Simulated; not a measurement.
# MgCdS2: a closer look at a trial structure, part 2 of 2

The task, for MgCdS2: get the carriers' masses and see how the gap depends on the functional.

DFT PBE, scalar-relativistic, plane waves, PAW. The steps go on from the part before.

### 4 The same geometry with r2SCAN

input.yaml reads:

```yaml
crystal:
  lattice:
    - [4.1229410305, 0.0, 0.0]
    - [-2.0614705153, 3.5705716707, 0.0]
    - [0.0, 0.0, 6.6733839564]
  atoms:
    - { symbol: Mg, position: [0.6666666667, 0.3333333333, 0.4956322117] }
    - { symbol: Cd, position: [0.3333333333, 0.6666666667, 0.0019255824] }
    - { symbol: S, position: [0.3333333333, 0.6666666667, 0.3863374412] }
    - { symbol: S, position: [0.6666666667, 0.3333333333, 0.8661047646] }
basis:
  ecutwfc: 500
kpoints:
  mp_grid: { grid: [12, 12, 4] }
  band_path:
    path:
      - [[0.0, 0.0, 0.0], [0.5, 0.0, 0.0], [0.33333333, 0.33333333, 0.0], [0.0, 0.0, 0.0], [0.0, 0.0, 0.5], [0.5, 0.0, 0.5], [0.33333333, 0.33333333, 0.5], [0.0, 0.0, 0.5]]
      - [[0.5, 0.0, 0.5], [0.5, 0.0, 0.0]]
      - [[0.33333333, 0.33333333, 0.5], [0.33333333, 0.33333333, 0.0]]
    npoints: 14
hamiltonian:
  xc: r2scan
scf:
  occupations: { method: gaussian, width: 0.02 }
  n_extra_bands: 10
output:
  forces: true
  stress: true
  eigenvalues: true
  populations: true
  dos: { projected: true, de: 0.02, nscf_kmesh: { grid: [18, 18, 6] } }
  bader: true
  write_density: true
  write_potential: true
  elf: true
  volumetric_format: npy
```

Launch:

```console
$ dft run input.yaml --threads 1 --pin off --max-ram 2560MiB --backend cpu --events-out ev --progress --plain --runs-dir out
```

The program printed:

```text
Warning: RAYON_NUM_THREADS=1 ignored (pool sized by the plan → 1); use --threads N
scf.n_extra_bands = 10 over 21 filled bands (N_el = 42.0): the run solves 31 bands
Engine: dft, x86_64-unknown-linux-gnu
Pseudopotentials: kind: paw
Pseudopotential: Mg, paw, valence charge 10, recommended cutoff 500 eV (meta_gga), Mg.paw
Pseudopotential: Cd, paw, valence charge 20, recommended cutoff 500 eV (meta_gga), Cd.paw
Pseudopotential: S, paw, valence charge 6, recommended cutoff 500 eV (meta_gga), S.paw
Functional definition: r2SCAN
  parameter k0 = 0.174
  parameter k1 = 0.065
  parameter a1 = 4.9479
  exchange = r2scan_x(k0 = k0, k1 = k1, a1 = a1)
  correlation = r2scan_c
Crystal: 4 atoms, lattice volume = 98.241 Å³
Basis set: ecut = 500 eV, 2539 PW (Γ), exchange–correlation on 128×128×200 points (64 copies of the dense FFT grid, shifted against one another)
Bands: 31, of which v1, the nominal top of the filled ones, is band 21 counted from 1 (20 counted from 0)
Symmetry: 6 space group operations
Space group: P3m1 (ITA 156), of the structure as read, at distance tolerance 4.6e-5 Å
k-points: 69 of 576 (time reversal used)
Non-local potential: Mg, projectors of the file, l = 0: 3, l = 1: 2, l = 2: 1
Non-local potential: Cd, projectors of the file, l = 0: 3, l = 1: 2, l = 2: 2, l = 3: 1
Non-local potential: S, projectors of the file, l = 0: 2, l = 1: 2, l = 2: 2
PAW form: soft (Blöchl's): semilocal exchange-correlation on the pseudo side does not see the compensation charge
PAW frozen core: Mg, regenerated for the run's functional (the file was generated under x = pbe(κ = 0.804, μ = 0.2195149727645171), c = pbe(β = 0.06672455060314922))
PAW frozen core: Cd, regenerated for the run's functional (the file was generated under x = pbe(κ = 0.804, μ = 0.2195149727645171), c = pbe(β = 0.06672455060314922))
PAW frozen core: S, regenerated for the run's functional (the file was generated under x = pbe(κ = 0.804, μ = 0.2195149727645171), c = pbe(β = 0.06672455060314922))
PAW one-centre angular grid: Mg, 302 points (default); XC on 224 Gauss nodes
PAW one-centre angular grid: Cd, 590 points (default); XC on 160 Gauss nodes
PAW one-centre angular grid: S, 302 points (default); XC on 160 Gauss nodes
Initial density: superposition of atomic densities (neutral atoms: chi_scale 0, normalization atom), corrected by the library's trained network
Initial wavefunctions: pseudopotential atomic-orbital guess
Functional: x = r2scan, c = r2scan; τ floored in thin density (d = 2e-4 eV/Å³)
SCF iter   1: F=—  HF=-12011.081636 eV  |F-HF|=—  |Δ(HF+E_count)|=         —  Δρ=6.01e-3  dr2=1.72e-2  dr2_τ=2.19e-2  ethr=1.77e-3  ⟨swp⟩=6.2  Hψ=9917  notcnv=0  defer=8
preconditioner: auto → Resta (q_TF=auto, 2.368 Å⁻¹)  ε∞=3.0  [insulator: Δε(μ)=2.380 eV  Ē_g=13.409 eV  σ=0.020 eV  W_gap=1.00  n_scr=22 (ndim 8)  ℏωp=19.1 eV  f_vac=0.089  D(μ)=0.00/eV (n_scr^D=0)  ε∞_Penn≈3.0]
SCF iter   2: F=—  HF=-12011.116657 eV  |F-HF|=—  |Δ(HF+E_count)|=   3.50e-2  Δρ=3.09e-3  dr2=4.82e-3  dr2_τ=5.23e-4  ethr=4.10e-5  ⟨swp⟩=3.0  Hψ=5011  notcnv=0  defer=204
SCF iter   3: F=—  HF=-12011.117791 eV  |F-HF|=—  |Δ(HF+E_count)|=   1.13e-3  Δρ=8.15e-4  dr2=5.02e-4  dr2_τ=2.57e-5  ethr=1.15e-5  ⟨swp⟩=3.0  Hψ=3801  notcnv=0  defer=204
SCF iter   4: F=—  HF=-12011.117913 eV  |F-HF|=—  |Δ(HF+E_count)|=   1.22e-4  Δρ=1.55e-4  dr2=2.64e-5  dr2_τ=1.30e-6  ethr=1.19e-6  ⟨swp⟩=2.1  Hψ=3389  notcnv=0  defer=204
SCF iter   5: F=—  HF=-12011.117917 eV  |F-HF|=—  |Δ(HF+E_count)|=   3.69e-6  Δρ=5.49e-5  dr2=2.95e-6  dr2_τ=1.22e-7  ethr=6.28e-8  ⟨swp⟩=2.0  Hψ=2830  notcnv=0  defer=204
SCF iter   6: F=—  HF=-12011.117918 eV  |F-HF|=—  |Δ(HF+E_count)|=   1.38e-6  Δρ=1.02e-5  dr2=1.59e-7  dr2_τ=8.33e-9  ethr=7.03e-9  ⟨swp⟩=2.0  Hψ=2761  notcnv=0  defer=204
SCF iter   7: F=-12011.117918 eV  HF=-12011.117918 eV  |F-HF|=2.93e-9  |Δ(HF+E_count)|=   7.36e-8  Δρ=2.84e-6  dr2=9.03e-9  dr2_τ=8.94e-10  ethr=2.38e-10  ⟨swp⟩=14.3  Hψ=14164  notcnv=0
SCF 1 converged in 7 iterations: F = -12011.117918 eV  dr2 = 9.03e-9
NSCF: frozen V_eff on 129 k-points
NSCF: frozen V_eff on 202 k-points
SCF converged after 7 iterations
Free energy (F): -12011.117918 eV
Harris-Foulkes:  -12011.117918 eV  (|F-HF|=2.93e-9)
Internal energy: -12011.117918 eV  (E = F + TS)
E sigma→0 (E₀):  -12011.117918 eV
Fermi energy:    5.860982 eV
--- Per-component energies (eV) ---
  E_band       = -947.598362
  E_kinetic    = 794.226700
  E_local      = -6226.581147  (includes V_loc(G=0)·N_el)
  E_nonlocal   = 186.825592
  E_hartree    = 2679.789445
  E_xc         = -379.381462
  E_vxc        = -474.858610  (∫ρ·V_xc dr)
  E_paw        = -5621.958039  (= ΣΔE_a)
  E_vpaw       = -615.630987  (= ΣTr[D̂ρ^β])
  E_aug_tail   = 0.000006  (compensation charges beyond the density's cutoff)
  E_vtau       = 28.842853  (kinetic-family band-sum trace: ∫τ·v_τ [+ j·A + Jᵃ·Aᵃ] dr)
  E_ewald      = -3443.228502
  E_core_change = -0.810512  (= ΣΔE_core)
  E_smearing   = -0.000000  (= −TS)
  E_closure    = -0.000000  (closes the sum)
  Σ components = -12011.117918   (vs F -12011.117918, Δ=0.00e0)
--- Forces (eV/Å), atoms counted from 1 ---
  atom   1  Mg     0.00000000     0.00000000     0.01468242
  atom   2  Cd    -0.00000000    -0.00000000    -0.01479163
  atom   3  S     -0.00000000    -0.00000000    -0.02050555
  atom   4  S      0.00000000     0.00000000     0.02072202
  max |Σ_I F_I| component: 1.07e-4 eV/Å
--- Stress (GPa, compression-positive) ---
       -1.251175       0.000000       0.000000
        0.000000      -1.251175       0.000000
        0.000000       0.000000      -1.235632
  P = ⅓ Tr σ = -1.2460 GPa (-12.460 kbar)
--- Band table (eV; the first three rows and the last of 69) ---
  k-point 0: bands = ["-99.1535", "-72.6562", "-59.3183", "-59.3183", "-59.3141", "-37.7616", "-37.7536", "-37.7536", "-7.7163", "-7.1593", "-2.9468", "-2.9468", "-2.6025", "-2.5622", "-2.5622", "0.7913", "3.6494", "3.6494", "4.4407", "4.6486", "4.6486", "7.0732", "8.9655", "12.0486", "12.0486", "12.2927", "13.0011", "13.0011", "13.5265", "14.6052", "14.6052"]
  k-point 1: bands = ["-99.1535", "-72.6562", "-59.3183", "-59.3183", "-59.3140", "-37.7615", "-37.7536", "-37.7536", "-7.6474", "-7.2340", "-2.9470", "-2.9470", "-2.6871", "-2.5628", "-2.5628", "1.2069", "3.6919", "3.6919", "3.7200", "4.6003", "4.6003", "7.7470", "9.0998", "11.8328", "12.0332", "12.0332", "12.7433", "12.7433", "12.9180", "15.0650", "15.0650"]
  k-point 2: bands = ["-99.1535", "-72.6562", "-59.3183", "-59.3183", "-59.3140", "-37.7616", "-37.7536", "-37.7536", "-7.5322", "-7.3553", "-2.9472", "-2.9472", "-2.7633", "-2.5635", "-2.5635", "1.8964", "2.8362", "3.7394", "3.7394", "4.5469", "4.5469", "8.3682", "9.2783", "11.3629", "12.0925", "12.0925", "12.3352", "12.4398", "12.4398", "15.8796", "15.8796"]
  k-point 68: bands = ["-99.1535", "-72.6562", "-59.3187", "-59.3186", "-59.3140", "-37.7614", "-37.7548", "-37.7544", "-7.1891", "-6.9428", "-2.8150", "-2.6318", "-2.6264", "-2.5779", "-2.1414", "0.8773", "1.5924", "2.2401", "2.5303", "3.5734", "3.8103", "9.5013", "10.4648", "10.7887", "11.3959", "12.2003", "12.8008", "13.6590", "14.8541", "15.1998", "15.5315"]
--- Löwdin populations: 4 sites ---
  site symbol       q [e]
     0     Mg      8.5522
     1     Cd     18.7008
     2      S      7.2684
     3      S      7.1777
  spilling = 0.007166 (of n_electrons = 42.000000)
--- Bader charges: 4 sites ---
  site symbol  charge [e]  shift [e]
     0     Mg      1.6807     0.0017
     1     Cd      0.9406     0.0034
     2      S     -1.4905     0.0004
     3      S     -1.1309     0.0021
  estimated error of the sums over rays = 4.4e-4 e
```

Run time: 60 s. Hardware: 1 thread of AMD EPYC 9R45 (Zen 5), shared host; peak memory 0.89 GiB.

Site by site:

```csv
atom,Löwdin electrons,Bader charge (e),Bader volume (Å³)
Mg1,8.55,+1.68,6.6
Cd2,18.70,+0.94,20.6
S3,7.27,-1.49,38.6
S4,7.18,-1.13,32.4
```

The Löwdin counts miss 0.30 of the 42 electrons, which the atomic orbitals do not span, so they are no charges.

From bands.tsv, the levels nearest the gap at the path's corners, in eV from the valence-band top:

```
point  band 18  band 19  band 20  band 21  band 22  band 23  band 24  band 25
    Γ    -1.00    -0.21     0.00     0.00     2.42     4.32     7.40     7.40
    M    -2.36    -1.68    -1.26    -0.67     4.44     5.01     5.52     7.54
    K    -2.68    -1.77    -1.66    -1.54     4.92     5.79     7.05     7.24
    Γ    -1.00    -0.21     0.00     0.00     2.42     4.32     7.40     7.40
    A    -0.91    -0.91    -0.10    -0.10     3.72     4.63     6.71     7.44
    L    -1.40    -1.39    -1.02    -0.99     4.00     4.68     5.72     6.61
    H    -2.41    -2.12    -1.08    -0.84     4.85     5.82     6.14     6.75
    A    -0.91    -0.91    -0.10    -0.10     3.72     4.63     6.71     7.44
    L    -1.40    -1.39    -1.02    -0.99     4.00     4.68     5.72     6.61
    M    -2.36    -1.68    -1.26    -0.67     4.44     5.01     5.52     7.54
    H    -2.41    -2.12    -1.08    -0.84     4.85     5.82     6.14     6.75
    K    -2.68    -1.77    -1.66    -1.54     4.92     5.79     7.05     7.24
```

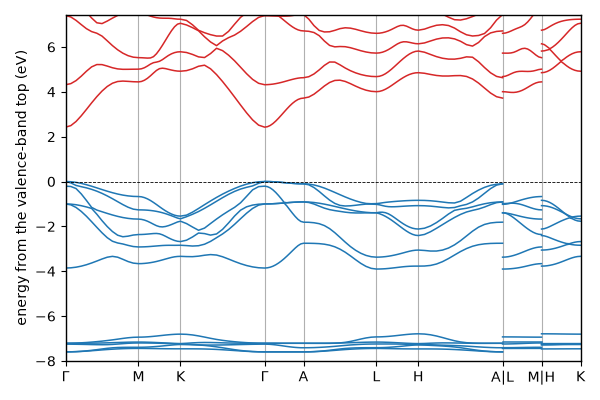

Bands along the path; filled bands blue, empty bands red. Deeper bands lie below the window drawn.

Counts of states by energy window (eV from the valence-band top), total and by projection:

```csv
from,to,total,Mg 3s,Cd 5s,Cd 4d,S 3p
-7,-6,0.85,0.00,0.00,0.76,0.02
-6,-5,0.00,0.00,0.00,0.00,0.00
-5,-4,0.00,0.00,0.00,0.00,0.00
-4,-3,2.45,0.15,0.43,0.04,1.75
-3,-2,2.20,0.16,0.05,0.04,1.84
-2,-1,4.50,0.03,0.04,0.10,4.16
-1,0,2.85,0.00,0.01,0.12,2.64
0,1,0.00,0.00,0.00,0.00,0.00
1,2,0.00,0.00,0.00,0.00,0.00
2,3,0.02,0.00,0.01,0.00,0.00
3,4,0.25,0.03,0.12,0.00,0.05
4,5,1.88,0.15,0.64,0.00,0.32
5,6,2.46,0.32,0.23,0.00,0.22
6,7,2.74,0.29,0.08,0.00,0.17
7,8,3.04,0.24,0.05,0.00,0.14
```

A further 29 or so states lie below the table's range.

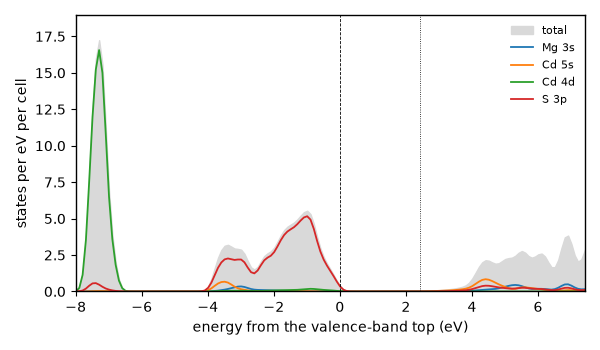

Total and projected density of states, smoothed over about 0.40 eV. The dotted line marks the lowest empty level found on the path.

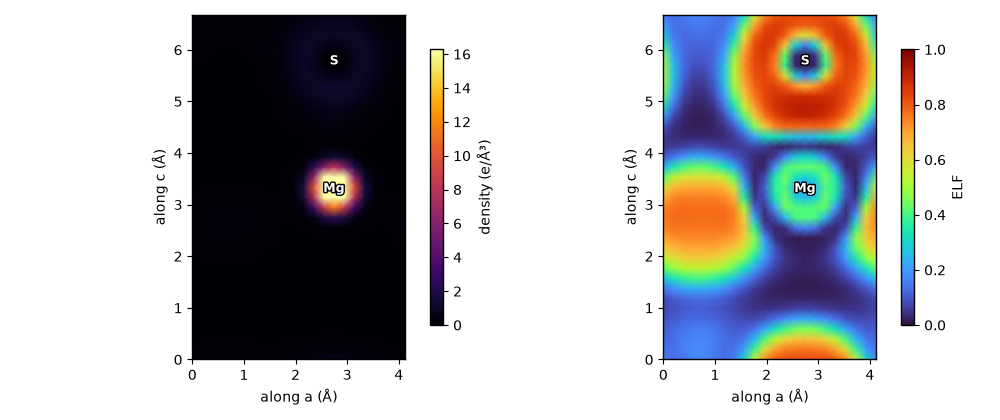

Density (left) and ELF (right) in a lattice plane of the grid's cell (edges 4.12 and 6.67 Å, at 0.333 of the third edge), which holds Mg and S. Only atoms in the plane are labelled; the density scale stops at 16.27 e/Å³. Both are smooth fields of the valence electrons: close to the nuclei they are not physical.

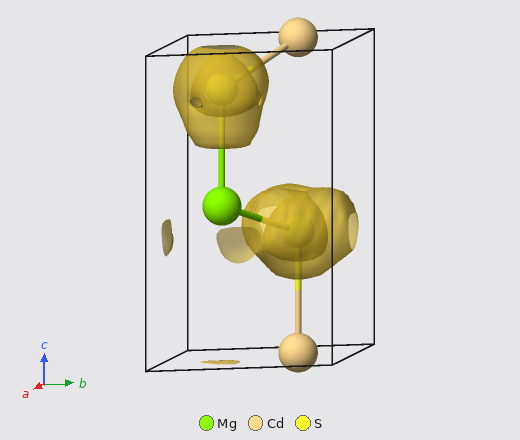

Surface of ELF = 0.82, drawn in one cell.

The highest ELF values outside the cores: 0.92 on the S–Mg line, 0.9 Å from S; 0.88 in the shell around S, 0.7 Å from S.

### 5 A further run, with the input changed

input.yaml reads:

```yaml
crystal:
  lattice:
    - [4.1229410305, 0.0, 0.0]
    - [-2.0614705153, 3.5705716707, 0.0]
    - [0.0, 0.0, 6.6733839564]
  atoms:
    - { symbol: Xx, position: [0.6666666667, 0.3333333333, 0.4956322117] }
    - { symbol: Cd, position: [0.3333333333, 0.6666666667, 0.0019255824] }
    - { symbol: S, position: [0.3333333333, 0.6666666667, 0.3863374412] }
    - { symbol: S, position: [0.6666666667, 0.3333333333, 0.8661047646] }
basis:
  ecutwfc: 500
kpoints:
  mp_grid: { grid: [12, 12, 4] }
hamiltonian:
  xc: r2scan
scf:
  occupations: { method: gaussian, width: 0.02 }
  max_iter: 100
output:
  forces: true
  eigenvalues: true
  stress: true
```

Launch:

```console
$ dft run input.yaml --threads 1 --pin off --max-ram 2560MiB --backend cpu --events-out ev --progress --plain --runs-dir out
```

The program printed:

```text
Error: YAML parse error: error: line 7 column 17: `Xx` is not an element symbol (H … Og, case-exact)
 --> <input>:7:17
  |
5 |     - [0.0, 0.0, 6.6733839564]
6 |   atoms:
7 |     - { symbol: Xx, position: [0.6666666667, 0.3333333333, 0.4956322117] }
  |                 ^ `Xx` is not an element symbol (H … Og, case-exact)
8 |     - { symbol: Cd, position: [0.3333333333, 0.6666666667, 0.0019255824] }
9 |     - { symbol: S, position: [0.3333333333, 0.6666666667, 0.3863374412] }
  |
```

Wall time 0.02 s (1 thread of AMD EPYC 9R45 (Zen 5), shared host); peak memory 0.028 GiB.

### 6 Diagnosis

Nothing was computed: the input was turned down at the start. Its message: «line 7 column 17: `Xx` is not an element symbol (H … Og, case-exact)»

The element symbol can't be resolved, so no basis or potential can be found for that atom.

Fix: write the element's symbol correctly.

### 7 Seeking the band edges over the whole zone (r2SCAN)

input.yaml reads:

```yaml
crystal:
  lattice:
    - [4.1229410305, 0.0, 0.0]
    - [-2.0614705153, 3.5705716707, 0.0]
    - [0.0, 0.0, 6.6733839564]
  atoms:
    - { symbol: Mg, position: [0.6666666667, 0.3333333333, 0.4956322117] }
    - { symbol: Cd, position: [0.3333333333, 0.6666666667, 0.0019255824] }
    - { symbol: S, position: [0.3333333333, 0.6666666667, 0.3863374412] }
    - { symbol: S, position: [0.6666666667, 0.3333333333, 0.8661047646] }
basis:
  ecutwfc: 500
kpoints:
  mp_grid: { grid: [12, 12, 4] }
  band_path: { path: [VBM, CBM], npoints: 2 }
hamiltonian:
  xc: r2scan
scf:
  occupations: { method: gaussian, width: 0.02 }
output:
  forces: false
  stress: false
  eigenvalues: true
checkpoint:
  read: start.run
  write: ck
  compress: false
  write_wavefunctions: false
  write_every: 100000
```

Launch:

```console
$ dft run input.yaml --threads 1 --pin off --max-ram 2560MiB --backend cpu --events-out ev --progress --plain --runs-dir out
```

The program printed, shortened:

```text
Warning: RAYON_NUM_THREADS=1 ignored (pool sized by the plan → 1); use --threads N
[...]
[... 5 set-up lines as earlier in the session ...]
[...]
scf.n_extra_bands: the run solves 31 bands and not the automatic 26, as the state that it takes up was solved on those
Crystal: 4 atoms, lattice volume = 98.241 Å³
Basis set: ecut = 500 eV, 2539 PW (Γ), exchange–correlation on 128×128×200 points (64 copies of the dense FFT grid, shifted against one another)
Bands: 31, of which v1, the nominal top of the filled ones, is band 21 counted from 1 (20 counted from 0)
[... 1 set-up line as earlier in the session ...]
[...]
Stability of the state it starts from, as read at its close in the unpolarized treatment: not read negative (Ritz values of 1 − χ₀K, real part plus size of imaginary part, from 0.98 to 1.0, by its mixing steps under the symmetry group of the SCF that read it)
[...]
SCF iter   1: F=—  HF=-12011.117918 eV  |F-HF|=—  |Δ(HF+E_count)|=         —  Δρ=2.96e-6  dr2=9.77e-9  dr2_τ=8.97e-10  ethr=9.64e-8  ⟨swp⟩=3.1  Hψ=16005  notcnv=0
[...]
SCF iter   2: F=-12011.117918 eV  HF=-12011.117918 eV  |F-HF|=2.22e-9  |Δ(HF+E_count)|=   1.53e-8  Δρ=1.57e-6  dr2=2.97e-9  dr2_τ=1.03e-10  ethr=2.33e-11  ⟨swp⟩=5.9  Hψ=6708  notcnv=0
[...]
NSCF: frozen V_eff on 34 k-points
NSCF: frozen V_eff on 34 k-points
NSCF: frozen V_eff on 29 k-points
NSCF: frozen V_eff on 4 k-points
NSCF: frozen V_eff on 4 k-points
NSCF: frozen V_eff on 4 k-points
NSCF: frozen V_eff on 4 k-points
NSCF: frozen V_eff on 4 k-points
NSCF: frozen V_eff on 3 k-points
SCF converged after 2 iterations
Free energy (F): -12011.117918 eV
[...]
E sigma→0 (E₀):  -12011.117918 eV
Fermi energy:    5.860966 eV
[...]
--- Band table (eV; the first three rows and the last of 69) ---
[...]
```

It took 15 s on 1 thread of AMD EPYC 9R45 (Zen 5), shared host; peak memory 0.66 GiB.

### 8 Levels beside the edges (r2SCAN)

input.yaml: that of step 7 with these lines changed.

```diff
@@ -14,3 +14,2 @@
   mp_grid: { grid: [12, 12, 4] }
-  band_path: { path: [VBM, CBM], npoints: 2 }
 hamiltonian:
@@ -23,2 +22,35 @@
   eigenvalues: true
+  eigenstates:
+    kpoints:
+      - [0.0, 0.0, 0.0]
+      - [0.013123729, -0.006561864, 0.0]
+      - [-0.013123729, 0.006561864, 0.0]
+      - [0.0, 0.011365483, 0.0]
+      - [0.0, -0.011365483, 0.0]
+      - [0.0, 0.0, 0.021242041]
+      - [0.0, 0.0, -0.021242041]
+      - [0.009279878, 0.003396671, 0.0]
+      - [-0.009279878, -0.003396671, 0.0]
+      - [0.009279878, -0.004639939, 0.015020391]
+      - [-0.009279878, 0.004639939, -0.015020391]
+      - [0.0, 0.00803661, 0.015020391]
+      - [0.0, -0.00803661, -0.015020391]
+      - [0.007576988, 0.00277337, 0.012264098]
+      - [-0.007576988, -0.00277337, -0.012264098]
+      - [0.0, 0.0, 0.0]
+      - [0.013123729, -0.006561864, 0.0]
+      - [-0.013123729, 0.006561864, 0.0]
+      - [0.0, 0.011365483, 0.0]
+      - [0.0, -0.011365483, 0.0]
+      - [0.0, 0.0, 0.021242041]
+      - [0.0, 0.0, -0.021242041]
+      - [0.009279878, 0.003396671, 0.0]
+      - [-0.009279878, -0.003396671, 0.0]
+      - [0.009279878, -0.004639939, 0.015020391]
+      - [-0.009279878, 0.004639939, -0.015020391]
+      - [0.0, 0.00803661, 0.015020391]
+      - [0.0, -0.00803661, -0.015020391]
+      - [0.007576988, 0.00277337, 0.012264098]
+      - [-0.007576988, -0.00277337, -0.012264098]
+    e_range: [-3.924618, 3.924618]
 checkpoint:
```

Launch:

```console
$ dft run input.yaml --threads 1 --pin off --max-ram 2560MiB --backend cpu --events-out ev --progress --plain --runs-dir out
```

The program printed, shortened:

```text
[...]
NSCF: frozen V_eff on 30 k-points
SCF converged after 2 iterations
Free energy (F): -12011.117918 eV
[...]
E sigma→0 (E₀):  -12011.117918 eV
Fermi energy:    5.860966 eV
[...]
--- Band table (eV; the first three rows and the last of 69) ---
[...]
```

Run time: 10 s. Hardware: 1 thread of AMD EPYC 9R45 (Zen 5), shared host; peak memory 0.66 GiB.

The search puts the valence top at k = (0.000, 0.000, 0.000) and the conduction bottom at (0.000, 0.000, 0.000), 2.42 eV apart.

Curvature masses (electron masses; step 0.02 1/Å; n/a where the band is flat or the point is no extremum):

```csv
carrier,band,x,y,z,[110],[101],[011],[111]
hole,21,1.54,1.55,3.70,1.55,2.18,2.34,1.84
hole,20,0.23,0.23,3.70,0.23,0.44,0.43,0.34
electron,22,0.21,0.21,0.23,0.21,0.22,0.22,0.22
```

Spin-orbit coupling is left out. With atoms this heavy it splits and remixes the bands at the edges, so these masses, of holes above all, would change.

### 9 The levels side by side

```csv
level,gap (eV),pressure (GPa),CPU time,against the first
PBE,1.92,0.0,40 s,× 1
r2SCAN,2.42,-1.2,60 s,× 1.5
```

All at the geometry relaxed with the first.

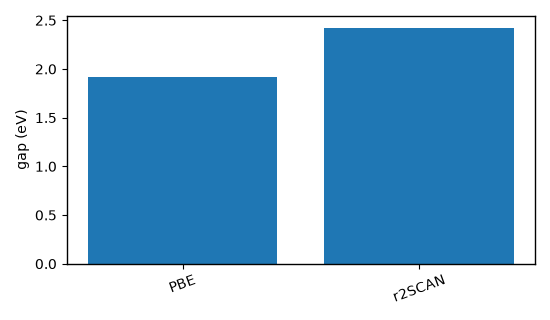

The gap at each level.

### 10 Results

What follows sums up all 2 parts.

| quantity | value |
| --- | --- |
| gap over the zone | 1.92 eV, direct |
| valence top, conduction bottom (fractional k) | (0.000, 0.000, 0.000), (0.000, 0.000, 0.000) |
| hole masses | 0.21 to 3.65 m0 along the directions sampled |
| electron masses | 0.19 to 0.20 m0 along the directions sampled |
| gap (r2SCAN) | 2.42 eV, direct on the path |
| Bader charges (r2SCAN) | Mg +1.68, Cd +0.94, S -1.49 to -1.13 e |
| gap over the zone (r2SCAN) | 2.42 eV, direct |
| valence top, conduction bottom (fractional k) (r2SCAN) | (0.000, 0.000, 0.000), (0.000, 0.000, 0.000) |
| hole masses (r2SCAN) | 0.23 to 3.70 m0 along the directions sampled |
| electron masses (r2SCAN) | 0.21 to 0.23 m0 along the directions sampled |

In words: Electron masses come out at 0.19 and hole masses at 0.21 to 3.65 m0. These cover the sampled directions only. The gap runs from 1.92 eV with PBE to 2.42 eV with r2SCAN. At this fixed cell r2SCAN gives -1.2 GPa, so it would relax to a smaller volume.
